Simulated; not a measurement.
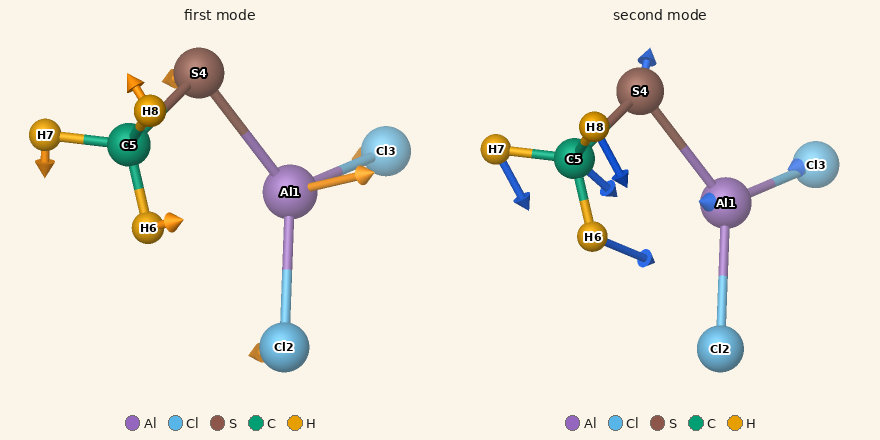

The system is AlCl2(SMe) (CH₃AlCl₂S); the picture shows the reference structure; its two panels give the patterns of the first and the second mode as arrows. 
- First axis: normal mode 5 (189 cm⁻¹). Second axis: normal mode 6 (217 cm⁻¹).
- Nothing is relaxed (straight displacements along the two mass-weighted modes).
- The grid has 11 × 11 points.
- Points are written as (first, second).
- All energies are given in eV relative to the lowest grid point.
- Computed with RKS B3LYP-D4/def2-SVP.

Its coordinates:

```tsv
atom	x (Å)	y (Å)	z (Å)
Al	0.2860	1.4910	-0.7358
Cl	2.2765	1.1385	-0.1557
Cl	-0.1953	3.2496	-1.7651
S	-1.2817	0.0718	-0.2913
C	-0.3924	-1.2806	0.6030
H	0.6808	-1.0746	0.7013
H	-0.5357	-2.2137	0.0421
H	-0.8381	-1.3821	1.6015
```

Range: normal mode 5 (189 cm⁻¹) from −2.14 to 2.14 amu½·Å; normal mode 6 (217 cm⁻¹) from −1.710 to 1.710 amu½·Å.

Predict the map.

Answer. The lowest grid point is at (0.00 amu½·Å, 0.000 amu½·Å). It is the only kind of minimum in the scanned range. The highest grid point, (2.14 amu½·Å, 1.710 amu½·Å), lies 0.616 eV above the lowest.

| normal mode 6 (217 cm⁻¹) ↓, normal mode 5 (189 cm⁻¹) → | −2.14 | −1.71 | −1.28 | −0.86 | −0.43 | 0.00 | 0.43 | 0.86 | 1.28 | 1.71 | 2.14 |
| --- | --- | --- | --- | --- | --- | --- | --- | --- | --- | --- | --- |
| 1.710 | 0.615 | 0.483 | 0.386 | 0.321 | 0.284 | 0.272 | 0.284 | 0.321 | 0.386 | 0.483 | 0.616 |
| 1.368 | 0.512 | 0.380 | 0.285 | 0.220 | 0.183 | 0.171 | 0.183 | 0.220 | 0.285 | 0.380 | 0.512 |
| 1.026 | 0.435 | 0.303 | 0.208 | 0.144 | 0.107 | 0.095 | 0.107 | 0.143 | 0.208 | 0.303 | 0.435 |
| 0.684 | 0.381 | 0.250 | 0.155 | 0.090 | 0.054 | 0.042 | 0.053 | 0.090 | 0.154 | 0.250 | 0.381 |
| 0.342 | 0.350 | 0.219 | 0.123 | 0.059 | 0.022 | 0.010 | 0.022 | 0.059 | 0.123 | 0.219 | 0.349 |
| 0.000 | 0.340 | 0.209 | 0.113 | 0.049 | 0.012 | 0.000 | 0.012 | 0.049 | 0.113 | 0.209 | 0.340 |
| −0.342 | 0.351 | 0.220 | 0.124 | 0.060 | 0.022 | 0.010 | 0.022 | 0.059 | 0.124 | 0.220 | 0.351 |
| −0.684 | 0.384 | 0.252 | 0.156 | 0.090 | 0.053 | 0.041 | 0.053 | 0.090 | 0.155 | 0.252 | 0.383 |
| −1.026 | 0.437 | 0.305 | 0.208 | 0.142 | 0.104 | 0.092 | 0.104 | 0.142 | 0.208 | 0.305 | 0.437 |
| −1.368 | 0.512 | 0.379 | 0.282 | 0.216 | 0.177 | 0.165 | 0.177 | 0.216 | 0.282 | 0.379 | 0.512 |
| −1.710 | 0.610 | 0.476 | 0.378 | 0.312 | 0.273 | 0.260 | 0.273 | 0.312 | 0.378 | 0.476 | 0.609 |

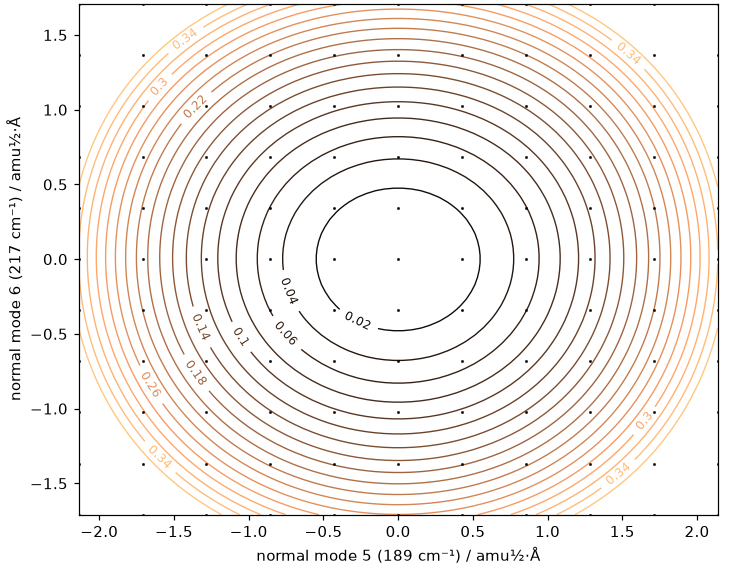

The picture shows contour lines labelled in eV (none above 0.36), dots at the grid points. Between grid points the surface is interpolated.

The whole map (121 points run) took 14 min on 1 thread of Arm Neoverse V1 (shared host).
